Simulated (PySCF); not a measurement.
Ge3AsH9 (charge −1): geometry relaxation (part 1 of 2)

System: Ge3AsH9, charge −1, multiplicity 2.
Method: PBE0-D3(BJ)/def2-SVP geometry optimisation, gas phase (PySCF 2.14.0).

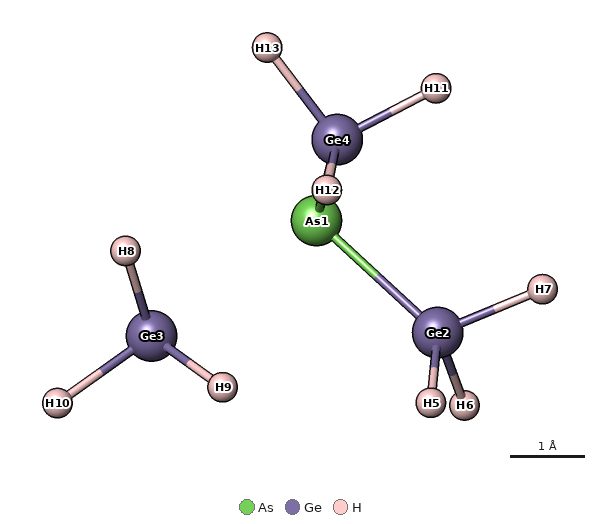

Fig. 1: The starting structure (ball-and-stick view, seen at a tilt; atoms are numbered from 1 in the order of the input). Sticks mark near contacts.

**Key numbers**

```json
{"quantity": "outcome", "value": "converged"}
{"quantity": "total energy", "value": "−8470.207247 hartree"}
{"quantity": "⟨S²⟩", "value": "0.756"}
{"quantity": "point group", "value": "C1"}
{"quantity": "hardware", "value": "1 CPU thread, shared host"}
{"quantity": "wall time", "value": "13 min"}
{"quantity": "peak memory", "value": "1.2 GiB"}
```

**Input file**
```
{"job": {"xc": "PBE0", "basis": "def2-SVP", "d3": "d3bj", "grid": 2, "kind": "geom", "shake": 0.01}, "charge": -1, "multiplicity": 2}
As    -0.491437     1.487715    -0.605692
Ge     1.566711     0.674265    -1.240269
Ge    -1.919337    -1.165896    -0.920823
Ge    -0.094949     0.892030     1.599139
H      1.972628    -0.788556    -1.104965
H      1.932668     0.937862    -2.717385
H      2.805007     1.346908    -0.576438
H     -2.340337    -1.249127     0.604605
H     -0.608172    -2.039498    -0.628682
H     -2.785362    -2.502968    -1.302484
H      1.025384     1.651216     2.292485
H      0.227306    -0.522868     2.034335
H     -1.279900     1.261544     2.573579
```

The first line tells a small driver script what to run in PySCF; the rest is the geometry in Å.

Run as:
```bash
OMP_NUM_THREADS=1 python <driver script> task.json out
```

**Log**
```
step   0  E = -8470.19091712  max force = 0.029578
step   1  E = -8470.20504940  max force = 0.007206
step   2  E = -8470.20566819  max force = 0.001708
step   3  E = -8470.20572986  max force = 0.000632
step   4  E = -8470.20576377  max force = 0.000739
step   5  E = -8470.20581095  max force = 0.000909
step   6  E = -8470.20591817  max force = 0.001353
step   7  E = -8470.20606296  max force = 0.001202
step   8  E = -8470.20625810  max force = 0.001042
step   9  E = -8470.20635463  max force = 0.000710
step  10  E = -8470.20648231  max force = 0.000556
step  11  E = -8470.20650568  max force = 0.000551
step  12  E = -8470.20653609  max force = 0.000377
step  13  E = -8470.20658619  max force = 0.000444
step  14  E = -8470.20664726  max force = 0.000899
step  15  E = -8470.20677655  max force = 0.001248
step  16  E = -8470.20687070  max force = 0.001240
step  17  E = -8470.20693469  max force = 0.000419
step  18  E = -8470.20696457  max force = 0.000295
step  19  E = -8470.20698767  max force = 0.000584
step  20  E = -8470.20704400  max force = 0.000912
step  21  E = -8470.20715172  max force = 0.001126
step  22  E = -8470.20720396  max force = 0.000591
step  23  E = -8470.20723564  max force = 0.000597
step  24  E = -8470.20724717  max force = 0.000444
optimisation converged
```

**Trajectory as extended XYZ (Å, eV, eV/Å), 25 frames, from step=0 to step=24**
```
13
Properties=species:S:1:pos:R:3:forces:R:3 step=0 energy=-230485.63471
As   -0.4914    1.4877   -0.6057   -1.1557   0.3430  -0.5392
Ge    1.5667    0.6743   -1.2403    1.5209  -0.0373  -0.5035
Ge   -1.9193   -1.1659   -0.9208    0.2881  -1.1189   0.6639
Ge   -0.0950    0.8920    1.5991   -0.6833   0.1683   1.3916
H     1.9726   -0.7886   -1.1050   -0.2191  -0.5971   0.1960
H     1.9327    0.9379   -2.7174   -0.2543   0.1354  -0.3287
H     2.8050    1.3469   -0.5764   -0.0596   0.2109   0.2507
H    -2.3403   -1.2491    0.6046   -0.1611   0.3998  -0.0047
H    -0.6082   -2.0395   -0.6287    0.0119   0.3545  -0.3020
H    -2.7854   -2.5030   -1.3025   -0.0714   0.4157  -0.3190
H     1.0254    1.6512    2.2925    0.6574   0.5034   0.0909
H     0.2273   -0.5229    2.0343    0.0958  -0.7503  -0.1810
H    -1.2799    1.2615    2.5736    0.0303  -0.0274  -0.4147
13
Properties=species:S:1:pos:R:3:forces:R:3 step=1 energy=-230486.01927
As   -0.4891    1.4810   -0.5931   -0.0873  -0.0595  -0.0151
Ge    1.6567    0.6942   -1.2844    0.2390  -0.1941  -0.0699
Ge   -1.8450   -1.2624   -0.8405   -0.3706  -0.0385   0.0441
Ge   -0.0953    0.9301    1.7004    0.3570  -0.1442   0.1277
H     1.9348   -0.8359   -1.0900   -0.0669   0.1922  -0.0047
H     1.8867    0.9546   -2.8094   -0.0784  -0.0012   0.1169
H     2.8733    1.3964   -0.5952   -0.0738  -0.0076  -0.0090
H    -2.4085   -1.2140    0.6329   -0.0049   0.0820  -0.0298
H    -0.5908   -2.1482   -0.6104    0.3038  -0.1233   0.0107
H    -2.8494   -2.3817   -1.4343    0.0757   0.1357  -0.0353
H     1.0784    1.7353    2.3710   -0.1211  -0.0744  -0.0893
H     0.2427   -0.5686    2.0055   -0.0392   0.1893  -0.0771
H    -1.3341    1.2621    2.5609   -0.1333   0.0435   0.0309
13
Properties=species:S:1:pos:R:3:forces:R:3 step=2 energy=-230486.03611
As   -0.5044    1.4352   -0.5923   -0.0277   0.0237  -0.0013
Ge    1.6544    0.6760   -1.2774    0.0711  -0.0196  -0.0129
Ge   -1.8555   -1.2621   -0.8324    0.0253  -0.0878   0.0277
Ge   -0.0799    0.9164    1.7019    0.0358   0.0184   0.0688
H     1.9349   -0.8409   -1.0907   -0.0117  -0.0066   0.0143
H     1.8697    0.9522   -2.7931   -0.0235   0.0053  -0.0086
H     2.8547    1.3882   -0.5794   -0.0202   0.0094   0.0073
H    -2.4261   -1.1952    0.6355    0.0007   0.0134  -0.0209
H    -0.5619   -2.1386   -0.6107   -0.0638   0.0492  -0.0094
H    -2.8468   -2.3642   -1.4532    0.0122   0.0048  -0.0198
H     1.0924    1.7238    2.3470   -0.0131  -0.0008  -0.0129
H     0.2517   -0.5698    2.0070    0.0036  -0.0058  -0.0100
H    -1.3270    1.2645    2.5622    0.0113  -0.0035  -0.0223
13
Properties=species:S:1:pos:R:3:forces:R:3 step=3 energy=-230486.03778
As   -0.4993    1.4445   -0.5828   -0.0225  -0.0074  -0.0068
Ge    1.6564    0.6770   -1.2736    0.0089  -0.0036  -0.0095
Ge   -1.8620   -1.2706   -0.8352    0.0325   0.0031   0.0201
Ge   -0.0652    0.9224    1.7096   -0.0143   0.0084   0.0113
H     1.9304   -0.8392   -1.0777    0.0015  -0.0130   0.0099
H     1.8597    0.9471   -2.7918   -0.0057   0.0000  -0.0075
H     2.8562    1.3928   -0.5807   -0.0007   0.0091   0.0029
H    -2.4371   -1.1947    0.6291   -0.0107  -0.0030  -0.0158
H    -0.5668   -2.1362   -0.6084   -0.0289   0.0132  -0.0021
H    -2.8452   -2.3717   -1.4654    0.0063  -0.0002  -0.0109
H     1.1031    1.7315    2.3542    0.0104   0.0100   0.0052
H     0.2680   -0.5645    2.0048    0.0122  -0.0153   0.0037
H    -1.3159    1.2632    2.5661    0.0110  -0.0012  -0.0007
13
Properties=species:S:1:pos:R:3:forces:R:3 step=4 energy=-230486.03871
As   -0.5046    1.4379   -0.5753    0.0056  -0.0031   0.0034
Ge    1.6519    0.6722   -1.2716   -0.0214   0.0085  -0.0002
Ge   -1.8624   -1.2695   -0.8363   -0.0039   0.0380  -0.0155
Ge   -0.0536    0.9226    1.7166   -0.0189  -0.0002  -0.0234
H     1.9271   -0.8431   -1.0668    0.0071  -0.0042   0.0013
H     1.8472    0.9386   -2.7918    0.0034  -0.0081   0.0008
H     2.8491    1.3957   -0.5818    0.0017   0.0027  -0.0063
H    -2.4517   -1.1942    0.6207   -0.0167  -0.0065   0.0032
H    -0.5710   -2.1309   -0.6018    0.0199  -0.0196   0.0120
H    -2.8361   -2.3703   -1.4802   -0.0038  -0.0091  -0.0089
H     1.1170    1.7344    2.3529    0.0126   0.0075   0.0086
H     0.2825   -0.5651    2.0084    0.0117  -0.0045   0.0101
H    -1.3006    1.2630    2.5769    0.0027  -0.0013   0.0150
13
Properties=species:S:1:pos:R:3:forces:R:3 step=5 energy=-230486.03999
As   -0.5100    1.4352   -0.5586    0.0255  -0.0064   0.0106
Ge    1.6432    0.6670   -1.2687   -0.0467   0.0101   0.0136
Ge   -1.8643   -1.2672   -0.8414   -0.0159   0.0455  -0.0324
Ge   -0.0335    0.9249    1.7308   -0.0157  -0.0132  -0.0450
H     1.9220   -0.8457   -1.0457    0.0098   0.0089  -0.0067
H     1.8241    0.9184   -2.7933    0.0080  -0.0124   0.0058
H     2.8410    1.4031   -0.5934    0.0053  -0.0013  -0.0135
H    -2.4825   -1.1955    0.6031   -0.0152  -0.0071   0.0105
H    -0.5758   -2.1244   -0.5867    0.0353  -0.0308   0.0207
H    -2.8209   -2.3708   -1.5075   -0.0041  -0.0049  -0.0049
H     1.1419    1.7396    2.3558    0.0063   0.0022   0.0070
H     0.3105   -0.5635    2.0161    0.0065   0.0119   0.0133
H    -1.2730    1.2614    2.6031    0.0010  -0.0024   0.0209
13
Properties=species:S:1:pos:R:3:forces:R:3 step=6 energy=-230486.04291
As   -0.5240    1.4303   -0.5099    0.0479  -0.0089   0.0148
Ge    1.6154    0.6548   -1.2604   -0.0696   0.0153   0.0315
Ge   -1.8661   -1.2588   -0.8570   -0.0238   0.0304  -0.0417
Ge    0.0176    0.9283    1.7686   -0.0042  -0.0262  -0.0578
H     1.9111   -0.8471   -0.9888    0.0114   0.0185  -0.0143
H     1.7542    0.8562   -2.7963    0.0085  -0.0130   0.0058
H     2.8201    1.4259   -0.6388    0.0086  -0.0056  -0.0198
H    -2.5652   -1.1984    0.5505   -0.0074  -0.0016   0.0116
H    -0.5888   -2.1105   -0.5391    0.0411  -0.0358   0.0311
H    -2.7759   -2.3686   -1.5804   -0.0016   0.0084  -0.0009
H     1.2067    1.7470    2.3642   -0.0037  -0.0036   0.0021
H     0.3804   -0.5597    2.0399   -0.0027   0.0254   0.0152
H    -1.1971    1.2559    2.6781   -0.0047  -0.0033   0.0224
13
Properties=species:S:1:pos:R:3:forces:R:3 step=7 energy=-230486.04685
As   -0.5421    1.4262   -0.4308    0.0474  -0.0144   0.0064
Ge    1.5689    0.6387   -1.2481   -0.0618   0.0206   0.0308
Ge   -1.8632   -1.2463   -0.8801   -0.0123   0.0013  -0.0300
Ge    0.0914    0.9298    1.8259    0.0050  -0.0283  -0.0384
H     1.9020   -0.8401   -0.9043    0.0089   0.0173  -0.0144
H     1.6342    0.7536   -2.7970    0.0009  -0.0084   0.0036
H     2.7865    1.4629   -0.7284    0.0085  -0.0075  -0.0179
H    -2.6849   -1.1994    0.4606    0.0006   0.0068   0.0038
H    -0.6141   -2.0965   -0.4575    0.0248  -0.0299   0.0332
H    -2.7001   -2.3591   -1.6867    0.0043   0.0254   0.0017
H     1.3008    1.7507    2.3793   -0.0100  -0.0051  -0.0031
H     0.4754   -0.5565    2.0794   -0.0090   0.0254   0.0119
H    -1.0834    1.2478    2.7907   -0.0073  -0.0033   0.0124
13
Properties=species:S:1:pos:R:3:forces:R:3 step=8 energy=-230486.05216
As   -0.5716    1.4151   -0.2666    0.0180  -0.0320  -0.0202
Ge    1.4702    0.6057   -1.2226   -0.0221   0.0375   0.0007
Ge   -1.8494   -1.2234   -0.9172    0.0122  -0.0369   0.0076
Ge    0.2371    0.9307    1.9375    0.0126  -0.0235   0.0138
H     1.9040   -0.8084   -0.7477    0.0030   0.0039  -0.0077
H     1.3733    0.5369   -2.7710   -0.0143   0.0006   0.0004
H     2.6957    1.5264   -0.9356    0.0133  -0.0090  -0.0058
H    -2.9052   -1.1931    0.2489    0.0121   0.0190  -0.0026
H    -0.6974   -2.0830   -0.2829   -0.0093  -0.0223   0.0244
H    -2.5235   -2.3270   -1.8780    0.0156   0.0536   0.0062
H     1.4837    1.7519    2.4059   -0.0150  -0.0029  -0.0133
H     0.6494   -0.5527    2.1620   -0.0139   0.0130   0.0029
H    -0.8536    1.2393    3.0017   -0.0123  -0.0010  -0.0063
13
Properties=species:S:1:pos:R:3:forces:R:3 step=9 energy=-230486.05478
As   -0.5725    1.4073   -0.2617    0.0112  -0.0114   0.0060
Ge    1.4646    0.6078   -1.2312    0.0003   0.0168  -0.0054
Ge   -1.8376   -1.2232   -0.9112    0.0063  -0.0365   0.0037
Ge    0.2367    0.9250    1.9430    0.0108  -0.0013   0.0136
H     1.9100   -0.8033   -0.7580    0.0027   0.0016  -0.0021
H     1.3494    0.5299   -2.7777   -0.0141   0.0059  -0.0033
H     2.6927    1.5316   -0.9643    0.0026  -0.0043  -0.0021
H    -2.9111   -1.1859    0.2387    0.0135   0.0198  -0.0046
H    -0.7043   -2.0960   -0.2598   -0.0145  -0.0149   0.0175
H    -2.5086   -2.3134   -1.8870    0.0099   0.0276   0.0028
H     1.4841    1.7462    2.4083   -0.0089  -0.0033  -0.0081
H     0.6452   -0.5575    2.1759   -0.0097   0.0011  -0.0035
H    -0.8531    1.2397    3.0070   -0.0101  -0.0011  -0.0144
13
Properties=species:S:1:pos:R:3:forces:R:3 step=10 energy=-230486.05826
As   -0.5742    1.3952   -0.2038   -0.0093   0.0064   0.0179
Ge    1.4282    0.6092   -1.2465    0.0286  -0.0172  -0.0247
Ge   -1.8061   -1.2254   -0.9046    0.0074  -0.0173   0.0162
Ge    0.2762    0.9160    1.9851    0.0018   0.0191   0.0164
H     1.9317   -0.7752   -0.7521   -0.0019   0.0005   0.0050
H     1.2220    0.4680   -2.7787   -0.0077   0.0148  -0.0020
H     2.6541    1.5609   -1.0890   -0.0028   0.0090   0.0089
H    -2.9692   -1.1585    0.1526    0.0062   0.0132  -0.0089
H    -0.7586   -2.1336   -0.1610   -0.0218  -0.0001  -0.0020
H    -2.4244   -2.2810   -1.9458    0.0002  -0.0119   0.0022
H     1.5329    1.7341    2.4289    0.0000  -0.0056   0.0003
H     0.6768   -0.5667    2.2237    0.0021  -0.0126  -0.0114
H    -0.7981    1.2405    3.0630   -0.0028   0.0017  -0.0178
13
Properties=species:S:1:pos:R:3:forces:R:3 step=11 energy=-230486.05889
As   -0.5650    1.3982   -0.2346   -0.0026   0.0143   0.0127
Ge    1.4504    0.6261   -1.2632    0.0139  -0.0239  -0.0090
Ge   -1.7983   -1.2370   -0.8938    0.0087   0.0066  -0.0011
Ge    0.2445    0.9114    1.9660   -0.0030   0.0124  -0.0008
H     1.9376   -0.7753   -0.8005   -0.0022   0.0041   0.0010
H     1.2613    0.5302   -2.8014    0.0012   0.0104  -0.0003
H     2.6810    1.5637   -1.0626   -0.0075   0.0086   0.0046
H    -2.9289   -1.1491    0.1958   -0.0060   0.0066  -0.0084
H    -0.7430   -2.1541   -0.1738   -0.0091   0.0006   0.0032
H    -2.4578   -2.2870   -1.9132   -0.0072  -0.0283   0.0016
H     1.4929    1.7269    2.4348    0.0050  -0.0046   0.0077
H     0.6341   -0.5734    2.2099    0.0064  -0.0077  -0.0065
H    -0.8555    1.2386    3.0159    0.0024   0.0010  -0.0046
13
Properties=species:S:1:pos:R:3:forces:R:3 step=12 energy=-230486.05972
As   -0.5647    1.3979   -0.2150   -0.0053   0.0047  -0.0004
Ge    1.4407    0.6287   -1.2658    0.0075  -0.0088  -0.0029
Ge   -1.7928   -1.2398   -0.8944    0.0048   0.0092  -0.0020
Ge    0.2629    0.9097    1.9780   -0.0027   0.0022  -0.0022
H     1.9436   -0.7652   -0.7976   -0.0023   0.0017  -0.0023
H     1.2291    0.5216   -2.8001    0.0047   0.0067  -0.0005
H     2.6664    1.5775   -1.0886   -0.0034   0.0044   0.0037
H    -2.9533   -1.1387    0.1615   -0.0090   0.0051  -0.0059
H    -0.7662   -2.1620   -0.1412   -0.0025   0.0006   0.0069
H    -2.4308   -2.2899   -1.9277   -0.0038  -0.0194   0.0035
H     1.5143    1.7235    2.4416    0.0046  -0.0019   0.0047
H     0.6546   -0.5758    2.2156    0.0040  -0.0037  -0.0036
H    -0.8313    1.2355    3.0341    0.0032  -0.0010   0.0011
```

Hardware: one thread of Intel Xeon 6975P-C. The machine was shared with other jobs.
